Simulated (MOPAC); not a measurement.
## Geometry relaxation, with input and output: B₃H₃O₃ (part 1 of 2)

System: B₃H₃O₃, SMILES B1OBOBO1.
Method: MNDO, closed shell (MOPAC 23.2.5).

The atoms were displaced at random from an optimised geometry.

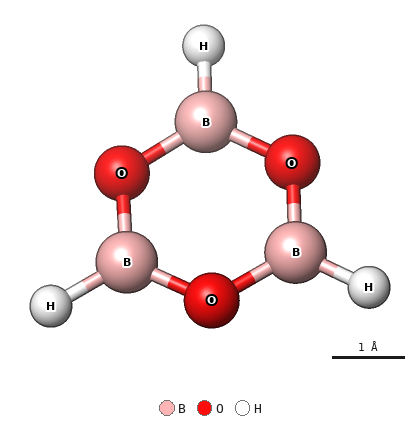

**Figure 1.** The structure as given in the input (ball-and-stick view, seen at a tilt). Bond lengths as drawn: B–H 1.17 to 1.24 Å and B–O 1.35 to 1.39 Å.

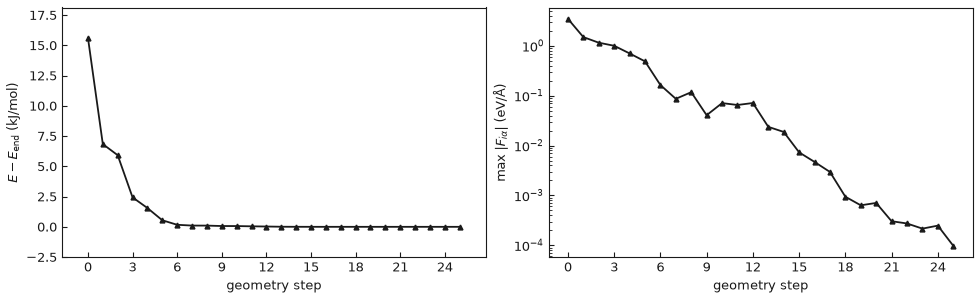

**Figure 2.** Progress of the relaxation, step by step (steps are counted from 0).

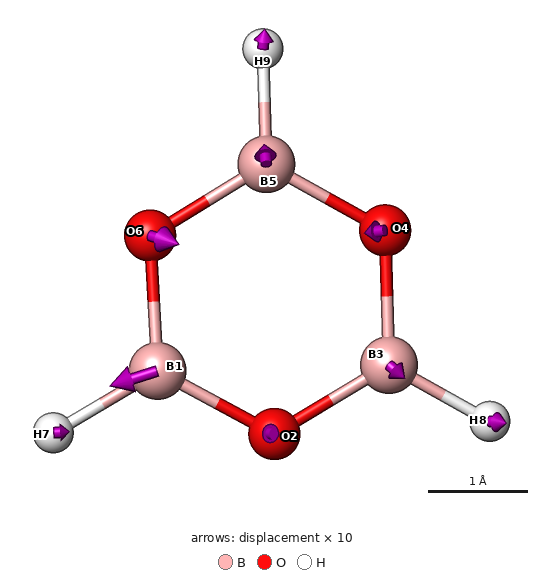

**Figure 3.** The starting structure with the displacements as pink arrows, magnified 10 times (ball-and-stick view, seen on its broad side). The two geometries are laid on each other by the best rigid fit. Over 25 geometry steps the energy falls by 15.6 kJ/mol. Largest force component: 3.5 eV/Å at the start, under 0.0001 eV/Å at the end. The atom that moves furthest after the best rigid fit is B1 (0.052 Å). By element the largest moves are B 0.052 Å, O 0.038 Å, H 0.022 Å. Among the contacts that change: B1–H7 1.236 → 1.171 Å, B1–O2 1.351 → 1.380 Å, B3–O4 1.367 → 1.380 Å, B5–O6 1.388 → 1.380 Å. Among the angles that change: B1–O6–B5 118.5° → 123.4°, O2–B1–O6 121.2° → 116.6°, O6–B1–H7 117.6° → 121.7°. (Atoms are counted from 1 in the order of the input.)

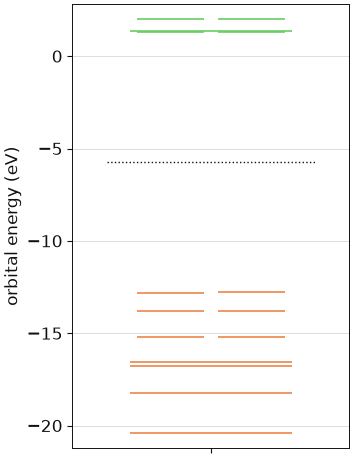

**Figure 4.** Orbital energies near the frontier; the dotted line parts filled from empty levels, and levels within 0.02 eV of each other stand side by side. Highest filled −12.80 eV, lowest empty 1.30 eV, 14.10 eV apart.

The input and output of the run follow.

## Input file (mol.mop)
```
precise disp cycles=300 gradients gnorm=0.01 mndo aux(precision=6) threads=1
B3H3O3 optimise

B      1.279849     0.110736    -0.430333
O      0.594866    -1.035755    -0.635306
B     -0.691636    -1.174173    -0.192435
O     -1.305895    -0.110487     0.407281
B     -0.622287     1.076734     0.612798
O      0.704028     1.179013     0.217847
H      2.453227     0.230999    -0.800332
H     -1.269404    -2.184546    -0.363466
H     -1.137493     1.972599     1.164294
```

Run as:
```bash
mopac mol.mop
```

## What the program printed
```
MOPAC v23.2.5
MNDO CALCULATION RESULTS

 *  MNDO       - The MNDO Hamiltonian to be used
 *  PRECISE    - TIGHTER CRITERIA TO BE USED
 *  THREADS=1  - MULTI-THREADING NOT USED
 *  CYCLES=    - DO A MAXIMUM OF 300 STEPS
 *  GNORM      - EXIT WHEN GRADIENT NORM DROPS BELOW 0.010
 *  AUX        - OUTPUT AUXILIARY INFORMATION
 *  GRADIENTS  - ALL GRADIENTS TO BE PRINTED
 *  DISP       - PRINT DISPERSION AND HYDROGEN BOND ENERGIES
precise disp cycles=300 gradients gnorm=0.01 mndo aux(precision=6) threads=1
 B3H3O3 optimise

   ATOM   CHEMICAL          X               Y               Z
  NUMBER   SYMBOL      (ANGSTROMS)     (ANGSTROMS)     (ANGSTROMS)

     1       B          1.27984900  *   0.11073600  *  -0.43033300  *
     2       O          0.59486600  *  -1.03575500  *  -0.63530600  *
     3       B         -0.69163600  *  -1.17417300  *  -0.19243500  *
     4       O         -1.30589500  *  -0.11048700  *   0.40728100  *
     5       B         -0.62228700  *   1.07673400  *   0.61279800  *
     6       O          0.70402800  *   1.17901300  *   0.21784700  *
     7       H          2.45322700  *   0.23099900  *  -0.80033200  *
     8       H         -1.26940400  *  -2.18454600  *  -0.36346600  *
     9       H         -1.13749300  *   1.97259900  *   1.16429400  *

          CARTESIAN COORDINATES

    NO.       ATOM           X           Y           Z

     1         B          1.2798      0.1107     -0.4303
     2         O          0.5949     -1.0358     -0.6353
     3         B         -0.6916     -1.1742     -0.1924
     4         O         -1.3059     -0.1105      0.4073
     5         B         -0.6223      1.0767      0.6128
     6         O          0.7040      1.1790      0.2178
     7         H          2.4532      0.2310     -0.8003
     8         H         -1.2694     -2.1845     -0.3635
     9         H         -1.1375      1.9726      1.1643

           Empirical Formula: H3 O3 B3  =     9 atoms

      MOLECULAR POINT GROUP   :   Cs

      RHF CALCULATION, NO. OF DOUBLY OCCUPIED LEVELS = 15

          Geometry optimization using EF

          DIAGONAL MATRIX USED AS START HESSIAN

 CYCLE:     1 TIME:   0.000 TIME LEFT:  2.00D  GRAD.:   109.983 HEAT: -267.8570
 CYCLE:     2 TIME:   0.004 TIME LEFT:  2.00D  GRAD.:    77.276 HEAT: -269.9582
 CYCLE:     3 TIME:   0.000 TIME LEFT:  2.00D  GRAD.:    72.369 HEAT: -270.1773
 CYCLE:     4 TIME:   0.004 TIME LEFT:  2.00D  GRAD.:    49.399 HEAT: -271.0104
 CYCLE:     5 TIME:   0.000 TIME LEFT:  2.00D  GRAD.:    37.181 HEAT: -271.2212
 CYCLE:     6 TIME:   0.000 TIME LEFT:  2.00D  GRAD.:    20.387 HEAT: -271.4627
 CYCLE:     7 TIME:   0.000 TIME LEFT:  2.00D  GRAD.:     7.837 HEAT: -271.5522
 CYCLE:     8 TIME:   0.004 TIME LEFT:  2.00D  GRAD.:     4.381 HEAT: -271.5675
 CYCLE:     9 TIME:   0.000 TIME LEFT:  2.00D  GRAD.:     5.182 HEAT: -271.5682
 CYCLE:    10 TIME:   0.000 TIME LEFT:  2.00D  GRAD.:     2.034 HEAT: -271.5766
 CYCLE:    11 TIME:   0.000 TIME LEFT:  2.00D  GRAD.:     3.685 HEAT: -271.5773
 CYCLE:    12 TIME:   0.004 TIME LEFT:  2.00D  GRAD.:     3.286 HEAT: -271.5824
 CYCLE:    13 TIME:   0.000 TIME LEFT:  2.00D  GRAD.:     3.753 HEAT: -271.5863
 CYCLE:    14 TIME:   0.000 TIME LEFT:  2.00D  GRAD.:     1.158 HEAT: -271.5907
 CYCLE:    15 TIME:   0.000 TIME LEFT:  2.00D  GRAD.:     0.962 HEAT: -271.5919
 CYCLE:    16 TIME:   0.004 TIME LEFT:  2.00D  GRAD.:     0.449 HEAT: -271.5923
 CYCLE:    17 TIME:   0.000 TIME LEFT:  2.00D  GRAD.:     0.217 HEAT: -271.5925
 CYCLE:    18 TIME:   0.000 TIME LEFT:  2.00D  GRAD.:     0.110 HEAT: -271.5925
 CYCLE:    19 TIME:   0.000 TIME LEFT:  2.00D  GRAD.:     0.047 HEAT: -271.5925
 CYCLE:    20 TIME:   0.000 TIME LEFT:  2.00D  GRAD.:     0.036 HEAT: -271.5925
 CYCLE:    21 TIME:   0.004 TIME LEFT:  2.00D  GRAD.:     0.032 HEAT: -271.5925
 CYCLE:    22 TIME:   0.000 TIME LEFT:  2.00D  GRAD.:     0.017 HEAT: -271.5925
 CYCLE:    23 TIME:   0.000 TIME LEFT:  2.00D  GRAD.:     0.015 HEAT: -271.5925
 CYCLE:    24 TIME:   0.000 TIME LEFT:  2.00D  GRAD.:     0.013 HEAT: -271.5925
 CYCLE:    25 TIME:   0.000 TIME LEFT:  2.00D  GRAD.:     0.010 HEAT: -271.5925
 CYCLE:    26 TIME:   0.000 TIME LEFT:  2.00D  GRAD.:     0.005 HEAT: -271.5925

     GRADIENT =  0.00543 IS LESS THAN CUTOFF =  0.01000

 -------------------------------------------------------------------------------
 precise disp cycles=300 gradients gnorm=0.01 mndo aux(precision=6) threads=1
 B3H3O3 optimise

     GEOMETRY OPTIMISED USING EIGENVECTOR FOLLOWING (EF).
     SCF FIELD WAS ACHIEVED

                              MNDO CALCULATION

          FINAL HEAT OF FORMATION =       -271.59254 KCAL/MOL =   -1136.34318 KJ/MOL

          TOTAL ENERGY            =     -28277.52006 KCAL/MOL = ELECTRONIC ENERGY + CORE-CORE REPULSION
          ENERGY OF ATOMS         =      28005.92752 KCAL/MOL
                              SUM =       -271.59254 KCAL/MOL
          DISPERSION ENERGY       =          0.00000 KCAL/MOL
                              SUM =       -271.59254 KCAL/MOL = FINAL HEAT OF FORMATION

          TOTAL ENERGY            =      -1226.22933 EV
          ELECTRONIC ENERGY       =      -3609.80204 EV
          CORE-CORE REPULSION     =       2383.57272 EV
          COSMO AREA              =        110.49 SQUARE ANGSTROMS
          COSMO VOLUME            =         97.55 CUBIC ANGSTROMS

          GRADIENT NORM           =          0.00543          =       0.00181 PER ATOM
          IONIZATION POTENTIAL    =         12.795216 EV
          HOMO LUMO ENERGIES (EV) =        -12.795  1.297
          NO. OF FILLED LEVELS    =         15
          MOLECULAR WEIGHT        =         83.4519         POINT GROUP:  D3h

          MOLECULAR DIMENSIONS (Angstroms)

            Atom       Atom       Distance
            H     8    H     7     4.45780
            H     9    O     2     3.92902
            O     6    O     4     0.00009

          SCF CALCULATIONS        =         31

          WALL-CLOCK TIME         =      0.031 SECONDS
          COMPUTATION TIME        =      0.028 SECONDS

       FINAL  POINT  AND  DERIVATIVES

   PARAMETER     ATOM    TYPE            VALUE        GRADIENT
      1          1  B    CARTESIAN X     1.325756     -0.000794  KCAL/ANGSTROM
      2          1  B    CARTESIAN Y     0.122834      0.001486  KCAL/ANGSTROM
      3          1  B    CARTESIAN Z    -0.435803     -0.001174  KCAL/ANGSTROM
      4          2  O    CARTESIAN X     0.600454     -0.000243  KCAL/ANGSTROM
      5          2  O    CARTESIAN Y    -1.036204      0.000129  KCAL/ANGSTROM
      6          2  O    CARTESIAN Z    -0.620877      0.001011  KCAL/ANGSTROM
      7          3  B    CARTESIAN X    -0.707834     -0.000160  KCAL/ANGSTROM
      8          3  B    CARTESIAN Y    -1.187928     -0.000523  KCAL/ANGSTROM
      9          3  B    CARTESIAN Z    -0.209728      0.000479  KCAL/ANGSTROM
     10          4  O    CARTESIAN X    -1.288153      0.000993  KCAL/ANGSTROM
     11          4  O    CARTESIAN Y    -0.103325      0.000582  KCAL/ANGSTROM
     12          4  O    CARTESIAN Z     0.415209     -0.001929  KCAL/ANGSTROM
     13          5  B    CARTESIAN X    -0.629203      0.000556  KCAL/ANGSTROM
     14          5  B    CARTESIAN Y     1.088479     -0.000016  KCAL/ANGSTROM
     15          5  B    CARTESIAN Z     0.636726     -0.000685  KCAL/ANGSTROM
     16          6  O    CARTESIAN X     0.676426      0.002186  KCAL/ANGSTROM
     17          6  O    CARTESIAN Y     1.162921      0.000488  KCAL/ANGSTROM
     18          6  O    CARTESIAN Z     0.196867      0.002262  KCAL/ANGSTROM
     19          7  H    CARTESIAN X     2.435253     -0.001133  KCAL/ANGSTROM
     20          7  H    CARTESIAN Y     0.218843      0.000495  KCAL/ANGSTROM
     21          7  H    CARTESIAN Z    -0.797063      0.000108  KCAL/ANGSTROM
     22          8  H    CARTESIAN X    -1.295395     -0.001485  KCAL/ANGSTROM
     23          8  H    CARTESIAN Y    -2.185785     -0.001478  KCAL/ANGSTROM
     24          8  H    CARTESIAN Z    -0.382278      0.000381  KCAL/ANGSTROM
     25          9  H    CARTESIAN X    -1.151154      0.000080  KCAL/ANGSTROM
     26          9  H    CARTESIAN Y     1.990322     -0.001164  KCAL/ANGSTROM
     27          9  H    CARTESIAN Z     1.170537     -0.000452  KCAL/ANGSTROM

   ATOM   CHEMICAL          X               Y               Z
  NUMBER   SYMBOL      (ANGSTROMS)     (ANGSTROMS)     (ANGSTROMS)

     1       B          1.32575588  *   0.12283414  *  -0.43580257  *
     2       O          0.60045434  *  -1.03620388  *  -0.62087731  *
     3       B         -0.70783400  *  -1.18792801  *  -0.20972810  *
     4       O         -1.28815276  *  -0.10332460  *   0.41520869  *
     5       B         -0.62920267  *   1.08847884  *   0.63672564  *
     6       O          0.67642556  *   1.16292088  *   0.19686704  *
     7       H          2.43525287  *   0.21884304  *  -0.79706258  *
     8       H         -1.29539503  *  -2.18578454  *  -0.38227762  *
     9       H         -1.15115435  *   1.99032234  *   1.17053699  *

                             CARTESIAN COORDINATES

   1    B        1.325755879     0.122834139    -0.435802572
   2    O        0.600454337    -1.036203880    -0.620877306
   3    B       -0.707834005    -1.187928012    -0.209728100
   4    O       -1.288152755    -0.103324596     0.415208693
   5    B       -0.629202669     1.088478839     0.636725641
   6    O        0.676425563     1.162920878     0.196867043
   7    H        2.435252872     0.218843043    -0.797062580
   8    H       -1.295395033    -2.185784542    -0.382277624
   9    H       -1.151154349     1.990322336     1.170536993

           Empirical Formula: H3 O3 B3  =     9 atoms

      MOLECULAR POINT GROUP   :   D3h

                  EIGENVALUES
 -45.73894 -41.47993 -41.47987 -23.52574 -23.52571 -20.41226 -18.21089 -16.79441
 -16.55412 -15.22438 -15.22436 -13.77157 -13.77156 -12.79525 -12.79522   1.29660
   1.29661   1.38737   2.01860   2.01861   3.10765   5.93248   5.93249   6.74934
   6.74937   6.90811   9.04669

              NET ATOMIC CHARGES AND DIPOLE CONTRIBUTIONS

  ATOM NO.   TYPE          CHARGE      No. of ELECS.   s-Pop       p-Pop
    1          B           0.181014        2.8190     1.14752     1.67147
    2          O          -0.245570        6.2456     1.73358     4.51199
    3          B           0.181015        2.8190     1.14752     1.67147
    4          O          -0.245571        6.2456     1.73358     4.51199
    5          B           0.181014        2.8190     1.14752     1.67147
    6          O          -0.245566        6.2456     1.73358     4.51199
    7          H           0.064553        0.9354     0.93545
    8          H           0.064556        0.9354     0.93544
    9          H           0.064553        0.9354     0.93545
 DIPOLE           X         Y         Z       TOTAL
 POINT-CHG.    -0.000    -0.000    -0.000     0.000
 HYBRID        -0.000    -0.000    -0.000     0.000
 SUM           -0.000    -0.000    -0.000     0.000

          ATOMIC ORBITAL ELECTRON POPULATIONS

     Atom    s        px        py        pz
    1  B   1.14752   0.71606   0.55050   0.40490
    2  O   1.73358   1.34350   1.51443   1.65407
    3  B   1.14752   0.59863   0.68130   0.39154
    4  O   1.73358   1.63464   1.27020   1.60716
    5  B   1.14752   0.58898   0.65711   0.42537
    6  O   1.73358   1.36560   1.56982   1.57656
    7  H   0.93545
    8  H   0.93544
    9  H   0.93545

 *                    *
 * JOB ENDED NORMALLY *
 *                    *

 TOTAL JOB TIME:             0.03 SECONDS

 == MOPAC DONE ==
```

## Trajectory as extended XYZ (Å, eV, eV/Å), 26 frames, from step=0 to step=25
```
9
Properties=species:S:1:pos:R:3:forces:R:3 step=0 energy=-11.61538
B     1.2798    0.1107   -0.4303    3.4747   1.3168  -0.6210
O     0.5949   -1.0358   -0.6353   -0.1168  -0.6094  -0.1308
B    -0.6916   -1.1742   -0.1924   -1.0413  -1.2726  -0.3505
O    -1.3059   -0.1105    0.4073    0.3834   0.7696   0.1565
B    -0.6223    1.0767    0.6128   -0.0096   0.5176   0.5478
O     0.7040    1.1790    0.2178   -1.1330  -0.5235   0.0031
H     2.4532    0.2310   -0.8003   -1.4800  -0.2710   0.3836
H    -1.2694   -2.1845   -0.3635    0.0213   0.0273   0.0780
H    -1.1375    1.9726    1.1643   -0.0987   0.0449  -0.0666
9
Properties=species:S:1:pos:R:3:forces:R:3 step=1 energy=-11.70649
B     1.3315    0.1400   -0.4467   -1.3457  -1.0588   0.3939
O     0.5918   -1.0509   -0.6339    0.5521   1.3966   0.3207
B    -0.7090   -1.2037   -0.2017    0.3683   1.4972   0.2391
O    -1.3027   -0.0926    0.4105    0.6199  -0.6616  -0.4198
B    -0.6249    1.0892    0.6280   -0.2720  -0.4382   0.0600
O     0.6842    1.1674    0.2182    0.4254  -0.4883  -0.5307
H     2.4304    0.2245   -0.7861    0.4122   0.0468  -0.2311
H    -1.2695   -2.1842   -0.3601   -0.5242  -0.7519  -0.0489
H    -1.1399    1.9741    1.1605   -0.2359   0.4582   0.2167
9
Properties=species:S:1:pos:R:3:forces:R:3 step=2 energy=-11.71599
B     1.3352    0.1274   -0.4405   -0.3439  -0.5422  -0.0674
O     0.5964   -1.0190   -0.6157   -0.1013  -0.5924  -0.1441
B    -0.7135   -1.1788   -0.1969    0.5521  -1.1550  -0.6987
O    -1.2928   -0.1019    0.3892   -0.5503   0.9959   0.8109
B    -0.6308    1.0826    0.6592    0.6826  -0.2623  -0.8498
O     0.6799    1.1431    0.1835   -0.9699   1.0914   0.9457
H     2.4248    0.2215   -0.7884    0.6692   0.0350  -0.2514
H    -1.2779   -2.2064   -0.3610    0.1074   0.3354   0.0675
H    -1.1447    1.9880    1.1765   -0.0458   0.0942   0.1875
9
Properties=species:S:1:pos:R:3:forces:R:3 step=3 energy=-11.75212
B     1.3266    0.1140   -0.4412    0.2507   0.9837   0.2866
O     0.5985   -1.0206   -0.6167   -0.2370  -1.0025  -0.3002
B    -0.7054   -1.1881   -0.2093   -0.3855   0.0779   0.2176
O    -1.2949   -0.0914    0.4029   -0.1602  -0.8796  -0.1879
B    -0.6243    1.0765    0.6414   -0.1862   0.9316   0.2323
O     0.6732    1.1565    0.1964    0.3885  -0.0058  -0.0726
H     2.4334    0.2223   -0.7956    0.1050  -0.0402  -0.0620
H    -1.2783   -2.2058   -0.3594    0.0739   0.2088  -0.0047
H    -1.1457    1.9918    1.1813    0.1508  -0.2740  -0.1091
```
